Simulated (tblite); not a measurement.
## Geometry relaxation of C6H15BNP (part 1 of 4)

System: C6H15BNP.
Method: GFN2-xTB geometry optimisation, gas phase (tblite 0.8.0).

It belongs to a series of runs on one base structure; here: H on C replaced by cPr.

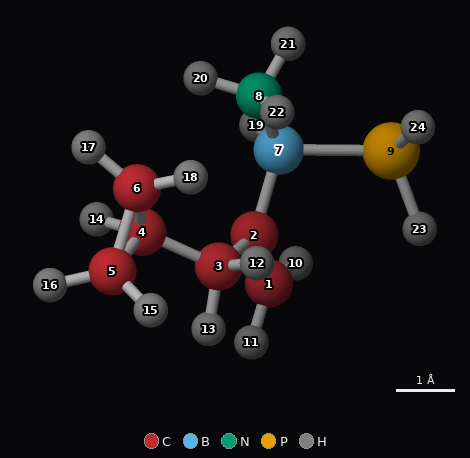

*The starting structure (ball-and-stick view, seen at a tilt; atoms are numbered from 1 in the order of the input).*

Input
```
{"job": {"kind": "relax", "xc": "GFN2-xTB", "basis": "xTB"}, "charge": 0, "multiplicity": 1}
C      1.239300    -1.748900    -1.606300
C      0.748000    -0.756000    -0.829900
C     -0.590800    -0.904900    -0.299100
C     -1.589200     0.163300    -0.683100
C     -2.946700    -0.140400    -0.048700
C     -2.156500     1.056200     0.406800
B      1.653000     0.461100    -0.513600
N      1.077300     1.583500     0.293300
P      3.139800    -0.253400     0.535800
H      2.223600    -1.693300    -2.011700
H      0.589200    -2.579200    -1.807900
H     -0.601300    -0.979900     0.807300
H     -1.014200    -1.870100    -0.646200
H     -1.672600     0.556100    -1.696800
H     -3.020400    -0.936800     0.709500
H     -3.817700     0.011800    -0.715400
H     -2.610000     2.027200     0.114400
H     -1.730400     0.974200     1.420700
H      2.132400     0.871200    -1.535900
H      0.438900     2.219700    -0.263900
H      1.870500     2.221900     0.540500
H      0.652800     1.319400     1.210800
H      3.120200    -1.706100     0.543400
H      2.853100     0.123200     1.916900
```

The first line tells a small driver script what to run in tblite; the rest is the geometry in Å.

Launch command:
```bash
OMP_NUM_THREADS=1 python <driver script> task.json out
```

Output
```
step      E/eV     max force
  0    -736.18304    3.577
  1    -736.58943    2.009
  2    -736.80603    1.232
  3    -736.97439    1.078
  4    -737.10801    0.711
  5    -737.15663    0.487
  6    -737.19198    0.406
  7    -737.20780    0.288
  8    -737.21922    0.254
  9    -737.22977    0.271
 10    -737.24014    0.269
 11    -737.24772    0.187
 12    -737.25457    0.202
 13    -737.26222    0.196
 14    -737.26998    0.238
 15    -737.27705    0.189
 16    -737.28346    0.195
 17    -737.28968    0.172
 18    -737.29597    0.173
 19    -737.30199    0.147
 20    -737.30819    0.181
 21    -737.31588    0.212
 22    -737.32473    0.279
 23    -737.33273    0.268
 24    -737.33872    0.157
 25    -737.34313    0.154
 26    -737.34735    0.141
 27    -737.35211    0.229
 28    -737.35690    0.232
 29    -737.36150    0.148
 30    -737.36625    0.117
 31    -737.37088    0.137
 32    -737.37477    0.172
 33    -737.37809    0.152
 34    -737.38095    0.100
 35    -737.38317    0.076
 36    -737.38499    0.086
 37    -737.38678    0.091
 38    -737.38870    0.094
 39    -737.39059    0.102
 40    -737.39221    0.099
 41    -737.39368    0.083
 42    -737.39526    0.096
 43    -737.39737    0.104
 44    -737.40009    0.117
 45    -737.40257    0.130
 46    -737.40572    0.107
 47    -737.40931    0.134
 48    -737.41308    0.147
 49    -737.41668    0.127
 50    -737.41908    0.181
 51    -737.42321    0.143
 52    -737.42705    0.116
 53    -737.43330    0.123
 54    -737.43544    0.137
 55    -737.43989    0.148
 56    -737.44352    0.138
 57    -737.44627    0.278
 58    -737.45017    0.152
 59    -737.45361    0.112
 60    -737.45627    0.121
 61    -737.45804    0.148
 62    -737.45966    0.116
 63    -737.46078    0.078
 64    -737.46160    0.062
 65    -737.46228    0.053
 66    -737.46298    0.066
 67    -737.46350    0.060
 68    -737.46413    0.045
 69    -737.46451    0.036
 70    -737.46476    0.033
 71    -737.46498    0.036
 72    -737.46524    0.036
 73    -737.46546    0.031
 74    -737.46560    0.028
 75    -737.46571    0.029
 76    -737.46584    0.028
 77    -737.46603    0.040
 78    -737.46628    0.049
 79    -737.46657    0.041
 80    -737.46683    0.031
 81    -737.46708    0.035
 82    -737.46734    0.034
 83    -737.46762    0.034
 84    -737.46786    0.030
 85    -737.46807    0.032
 86    -737.46828    0.033
 87    -737.46852    0.035
 88    -737.46881    0.035
 89    -737.46909    0.038
 90    -737.46932    0.039
 91    -737.46956    0.035
 92    -737.46981    0.030
 93    -737.47006    0.033
 94    -737.47030    0.043
 95    -737.47055    0.047
 96    -737.47083    0.044
 97    -737.47108    0.037
 98    -737.47128    0.035
 99    -737.47146    0.032
100    -737.47166    0.039
101    -737.47189    0.034
102    -737.47214    0.029
103    -737.47244    0.039
104    -737.47280    0.052
105    -737.47325    0.050
106    -737.47357    0.035
107    -737.47379    0.028
108    -737.47391    0.028
109    -737.47413    0.026
110    -737.47429    0.023
111    -737.47440    0.021
112    -737.47448    0.024
113    -737.47457    0.024
114    -737.47468    0.018
115    -737.47478    0.020
116    -737.47484    0.016
117    -737.47490    0.019
118    -737.47499    0.020
119    -737.47512    0.019
120    -737.47524    0.019
121    -737.47534    0.019
122    -737.47542    0.018
123    -737.47549    0.017
124    -737.47559    0.018
125    -737.47568    0.019
126    -737.47576    0.022
127    -737.47583    0.024
128    -737.47590    0.020
129    -737.47598    0.025
130    -737.47607    0.024
131    -737.47617    0.031
132    -737.47629    0.019
133    -737.47648    0.027
134    -737.47672    0.041
135    -737.47707    0.043
136    -737.47722    0.095
137    -737.47766    0.067
138    -737.47798    0.036
139    -737.47861    0.047
140    -737.47906    0.056
141    -737.47964    0.046
142    -737.47992    0.101
143    -737.48030    0.061
144    -737.48071    0.046
145    -737.48106    0.040
146    -737.48153    0.038
147    -737.48182    0.039
148    -737.48219    0.040
149    -737.48245    0.031
150    -737.48259    0.025
151    -737.48267    0.016
152    -737.48275    0.013
153    -737.48284    0.018
154    -737.48291    0.024
155    -737.48298    0.025
156    -737.48307    0.021
157    -737.48320    0.021
158    -737.48334    0.031
159    -737.48349    0.034
160    -737.48363    0.031
161    -737.48376    0.028
162    -737.48388    0.021
163    -737.48397    0.024
164    -737.48405    0.019
165    -737.48411    0.016
166    -737.48415    0.013
167    -737.48420    0.018
168    -737.48426    0.021
169    -737.48432    0.018
170    -737.48438    0.017
171    -737.48444    0.020
172    -737.48452    0.025
173    -737.48462    0.028
174    -737.48473    0.025
175    -737.48485    0.024
176    -737.48498    0.027
177    -737.48511    0.035
178    -737.48524    0.037
179    -737.48537    0.028
180    -737.48549    0.023
181    -737.48560    0.025
182    -737.48572    0.027
183    -737.48586    0.025
184    -737.48604    0.027
185    -737.48628    0.030
186    -737.48653    0.043
187    -737.48678    0.040
188    -737.48702    0.032
189    -737.48727    0.030
190    -737.48749    0.029
191    -737.48766    0.026
192    -737.48782    0.025
193    -737.48799    0.027
194    -737.48816    0.030
195    -737.48834    0.024
196    -737.48847    0.024
197    -737.48858    0.019
198    -737.48868    0.020
199    -737.48878    0.020
200    -737.48886    0.016
201    -737.48890    0.015
202    -737.48894    0.016
203    -737.48898    0.012
204    -737.48900    0.010
205    -737.48902    0.006
```

Trajectory as extended XYZ (Å, eV, eV/Å), 34 of the 206 frames kept, from step=0 to step=205
```
24
Properties=species:S:1:pos:R:3:forces:R:3 step=0 energy=-736.18304
C     1.2393   -1.7489   -1.6063   -1.1070   0.9990   0.8490
C     0.7480   -0.7560   -0.8299    1.1540  -1.2200  -1.5600
C    -0.5908   -0.9049   -0.2991   -1.5480  -0.6770   0.5620
C    -1.5892    0.1633   -0.6831   -1.3850  -0.0850   1.0970
C    -2.9467   -0.1404   -0.0487   -0.2140   0.2430  -0.3160
C    -2.1565    1.0562    0.4068   -0.3780   0.3320  -0.3450
B     1.6530    0.4611   -0.5136    1.1010  -1.1620  -1.1180
N     1.0773    1.5835    0.2933   -0.8080   3.2530   1.2490
P     3.1398   -0.2534    0.5358    2.0810  -0.1290   0.8400
H     2.2236   -1.6933   -2.0117    0.1970  -0.1410  -0.2060
H     0.5892   -2.5792   -1.8079    0.2840  -0.4000  -0.2600
H    -0.6013   -0.9799    0.8073    0.1960   0.1450  -0.2950
H    -1.0142   -1.8701   -0.6462    0.1070   0.2360   0.0640
H    -1.6726    0.5561   -1.6968    0.4790  -0.3250   0.2580
H    -3.0204   -0.9368    0.7095   -0.0850   0.2790  -0.8910
H    -3.8177    0.0118   -0.7154    0.4690  -0.1610   0.8780
H    -2.6100    2.0272    0.1144    0.7440  -0.5840   0.4430
H    -1.7304    0.9742    1.4207   -0.3040   0.3350  -0.6780
H     2.1324    0.8712   -1.5359    0.0110   0.3230   0.1610
H     0.4389    2.2197   -0.2639    0.3720  -1.0840   0.7830
H     1.8705    2.2219    0.5405   -0.5170  -0.6630  -0.1420
H     0.6528    1.3194    1.2108    0.1040   0.0510  -0.9810
H     3.1202   -1.7061    0.5434   -0.6470   1.2250   0.4200
H     2.8531    0.1232    1.9169   -0.3060  -0.7900  -0.8140
24
Properties=species:S:1:pos:R:3:forces:R:3 step=6 energy=-737.19198
C     1.2015   -1.7592   -1.6263    0.0560  -0.1060  -0.0650
C     0.7524   -0.7711   -0.8610    0.1890  -0.0370   0.1170
C    -0.6294   -0.9270   -0.2853    0.0350  -0.0040   0.0820
C    -1.6494    0.1315   -0.6422   -0.0370   0.0360   0.0270
C    -2.9990   -0.1151   -0.0431   -0.0510  -0.0570  -0.1060
C    -2.1895    1.0625    0.4027    0.0070   0.0650   0.0570
B     1.7650    0.4231   -0.5302   -0.0130   0.0820  -0.1380
N     1.0869    1.6547    0.3199   -0.0080   0.0120   0.0310
P     3.3662   -0.2068    0.5690   -0.3860   0.0760  -0.0260
H     2.2019   -1.7207   -2.0254   -0.0080  -0.0590  -0.0800
H     0.6249   -2.6453   -1.8552    0.0140   0.0690  -0.0600
H    -0.5721   -0.9756    0.8070    0.0770  -0.0820   0.0450
H    -1.0358   -1.8841   -0.6404    0.0810   0.0520   0.1150
H    -1.6084    0.5023   -1.6571    0.0430  -0.0580  -0.0690
H    -3.0507   -0.9534    0.6368   -0.1890   0.0250  -0.0310
H    -3.8721    0.0206   -0.6593   -0.1100   0.1200   0.1250
H    -2.5434    2.0489    0.1333    0.1140  -0.0270  -0.0780
H    -1.7558    1.0176    1.3916   -0.0650   0.0170   0.0860
H     2.1572    0.9315   -1.5355    0.1060   0.0500   0.0710
H     0.3989    2.1765   -0.2337    0.3090  -0.2380   0.1120
H     1.8872    2.2431    0.5624   -0.3510  -0.0460  -0.0060
H     0.6259    1.3179    1.1661    0.1610  -0.0180  -0.1300
H     3.0282   -1.5541    0.6156    0.0460   0.1440  -0.0300
H     2.7976    0.0020    1.8314   -0.0200  -0.0150  -0.0470
24
Properties=species:S:1:pos:R:3:forces:R:3 step=12 energy=-737.25457
C     1.2124   -1.7700   -1.6350   -0.0430   0.0160  -0.0460
C     0.7724   -0.7838   -0.8577    0.0410   0.1100  -0.0880
C    -0.6127   -0.9264   -0.2628    0.0640  -0.1090   0.0010
C    -1.6489    0.1210   -0.6303    0.0450  -0.0490   0.0470
C    -3.0139   -0.1043   -0.0509   -0.0370  -0.0190  -0.0010
C    -2.1920    1.0586    0.4071    0.0980   0.0670  -0.0020
B     1.7729    0.4280   -0.5508    0.0310   0.1030   0.0530
N     1.0952    1.6330    0.3216   -0.0440   0.0400  -0.0330
P     3.3315   -0.1677    0.5645    0.1140  -0.0360   0.0890
H     2.2055   -1.7432   -2.0578   -0.0580   0.0220   0.0100
H     0.6237   -2.6422   -1.8799   -0.0180   0.0000   0.0120
H    -0.5424   -0.9912    0.8287    0.0500   0.0650   0.0130
H    -1.0127   -1.8837   -0.6071    0.0000  -0.1220   0.0300
H    -1.5865    0.4760   -1.6520    0.0150   0.0070   0.0250
H    -3.1124   -0.9437    0.6177   -0.0250  -0.0400   0.1220
H    -3.9070    0.0668   -0.6261   -0.0080   0.1210  -0.1620
H    -2.5041    2.0483    0.1115   -0.0230   0.0680  -0.0560
H    -1.7851    1.0261    1.4064    0.0210  -0.0380   0.0900
H     2.1946    0.9605   -1.5324   -0.0450  -0.0460   0.0030
H     0.4171    2.1311   -0.2494   -0.0740  -0.0780   0.0340
H     1.8480    2.2673    0.5819   -0.0540  -0.0560   0.0030
H     0.6459    1.2776    1.1630    0.0130  -0.0520  -0.0870
H     3.0257   -1.5119    0.6059    0.0550  -0.0580  -0.0850
H     2.7610   -0.0063    1.8250   -0.1160   0.0860   0.0310
24
Properties=species:S:1:pos:R:3:forces:R:3 step=19 energy=-737.30199
C     1.2013   -1.7532   -1.6704    0.0290  -0.0390   0.0550
C     0.7900   -0.7735   -0.8699   -0.0540  -0.0300  -0.0800
C    -0.5830   -0.9487   -0.2376    0.0650   0.0110   0.0870
C    -1.6385    0.0851   -0.5974    0.1240   0.0270   0.0060
C    -3.0266   -0.0794   -0.0508    0.0430   0.0180  -0.0070
C    -2.1725    1.0585    0.4167    0.0850   0.0140  -0.0410
B     1.7990    0.4410   -0.5587   -0.0830  -0.0850  -0.0400
N     1.0797    1.6057    0.3038   -0.1050   0.0120   0.0490
P     3.3301   -0.1378    0.6103    0.0280   0.0620  -0.0880
H     2.1871   -1.7437   -2.1048    0.0020   0.0740  -0.0690
H     0.6070   -2.6282   -1.8907   -0.0360   0.0150  -0.0250
H    -0.4675   -0.9765    0.8494   -0.0090   0.0090   0.1160
H    -0.9637   -1.9330   -0.5379    0.0110   0.0840   0.0240
H    -1.5545    0.4429   -1.6168   -0.0140   0.0070  -0.0260
H    -3.1965   -0.8965    0.6336   -0.0220   0.0010   0.0060
H    -3.8792    0.1593   -0.6666    0.0060  -0.0840  -0.0820
H    -2.4477    2.0482    0.0800    0.0370   0.0440   0.0650
H    -1.8086    1.0255    1.4345    0.0400   0.0040  -0.0170
H     2.2160    0.9720   -1.5382    0.0260  -0.0350  -0.0340
H     0.3631    2.0585   -0.2517   -0.1120   0.0530  -0.0760
H     1.7809    2.2787    0.5974    0.0340   0.0420  -0.0380
H     0.6517    1.1923    1.1249   -0.0680  -0.0840   0.0990
H     3.0640   -1.4927    0.5577    0.0250   0.0110   0.0900
H     2.6567    0.0152    1.8244   -0.0500  -0.1330   0.0250
24
Properties=species:S:1:pos:R:3:forces:R:3 step=25 energy=-737.34313
C     1.1912   -1.7513   -1.6976   -0.0490   0.0620  -0.0300
C     0.8009   -0.7810   -0.8773   -0.0300  -0.0560   0.0840
C    -0.5382   -0.9542   -0.1810   -0.0520   0.0150  -0.0090
C    -1.5949    0.0709   -0.5659   -0.0050   0.0150   0.0030
C    -3.0057   -0.0524   -0.0620    0.0290   0.0450   0.0260
C    -2.1308    1.0712    0.4181   -0.0690   0.0010   0.0090
B     1.7884    0.4399   -0.5768   -0.0170  -0.0060   0.0430
N     1.0153    1.5776    0.2902    0.0260  -0.0360  -0.0600
P     3.3044   -0.0942    0.6345   -0.0520   0.0070   0.0600
H     2.1525   -1.6983   -2.1821   -0.0460  -0.0540  -0.0660
H     0.5817   -2.6174   -1.9105    0.0630  -0.0360  -0.0320
H    -0.3981   -0.9517    0.9076   -0.0150   0.0210  -0.0520
H    -0.9213   -1.9433   -0.4518   -0.0390  -0.0050   0.0650
H    -1.5198    0.4116   -1.5944    0.1220  -0.0420   0.0390
H    -3.2628   -0.8319    0.6429    0.1280   0.0160  -0.0850
H    -3.8080    0.1824   -0.7493    0.0450  -0.0120   0.0850
H    -2.3697    2.0743    0.0904    0.0390  -0.0080  -0.0100
H    -1.7935    1.0259    1.4471   -0.0190  -0.0180  -0.0640
H     2.2290    0.9546   -1.5532   -0.0440   0.0590   0.0000
H     0.2683    2.0093   -0.2449   -0.0570  -0.0250  -0.0480
H     1.6940    2.2766    0.5759   -0.0040   0.0230   0.0430
H     0.6232    1.1120    1.1050    0.0070   0.0730   0.0050
H     3.1282   -1.4620    0.5653    0.0460  -0.0200  -0.0720
H     2.5542   -0.0489    1.8110   -0.0050  -0.0160   0.0670
24
Properties=species:S:1:pos:R:3:forces:R:3 step=31 energy=-737.37088
C     1.1645   -1.7422   -1.7314    0.0030  -0.0930  -0.0240
C     0.7988   -0.8037   -0.8652    0.0390   0.0410  -0.0550
C    -0.5217   -0.9621   -0.1358    0.0150  -0.0400   0.0060
C    -1.5546    0.0734   -0.5478   -0.0220  -0.0460  -0.0500
C    -2.9756   -0.0263   -0.0747    0.0300  -0.0600  -0.0560
C    -2.1028    1.0882    0.4150    0.0530  -0.0220   0.0020
B     1.7698    0.4312   -0.5755    0.0050   0.1070   0.0510
N     0.9681    1.5651    0.2706    0.0010   0.0250   0.0620
P     3.2632   -0.0634    0.6781    0.0090   0.0060   0.0700
H     2.0983   -1.6797   -2.2659    0.0110   0.0810   0.0180
H     0.5853   -2.6279   -1.9398   -0.1310  -0.0350   0.0220
H    -0.3648   -0.9231    0.9461    0.0170   0.0020   0.0650
H    -0.9236   -1.9528   -0.3623   -0.0290  -0.0570  -0.0020
H    -1.4317    0.3828   -1.5785    0.0090   0.0900  -0.0410
H    -3.2350   -0.8058    0.6249    0.0350  -0.0270   0.0140
H    -3.7628    0.1939   -0.7787   -0.0270   0.0500   0.0160
H    -2.3048    2.0997    0.0901   -0.0280  -0.0230  -0.0450
H    -1.7859    1.0227    1.4460    0.0060   0.0500   0.0620
H     2.2070    0.9618   -1.5494   -0.0160  -0.0630   0.0590
H     0.1939    1.9588   -0.2622    0.1150  -0.0280   0.0310
H     1.6228    2.2860    0.5655   -0.0490   0.0200  -0.1030
H     0.6020    1.0995    1.0972   -0.0470   0.0260   0.0040
H     3.1978   -1.4377    0.5355    0.0070   0.0420  -0.0470
H     2.4803   -0.1188    1.8394   -0.0060  -0.0480  -0.0590
```

Timing: the GFN2-xTB geometry optimisation behind this (24 atoms in its input) took 3.3 s of wall time on one thread of Arm Neoverse N1, with a peak memory of 0.18 GiB. The host was shared, so the time is rough.
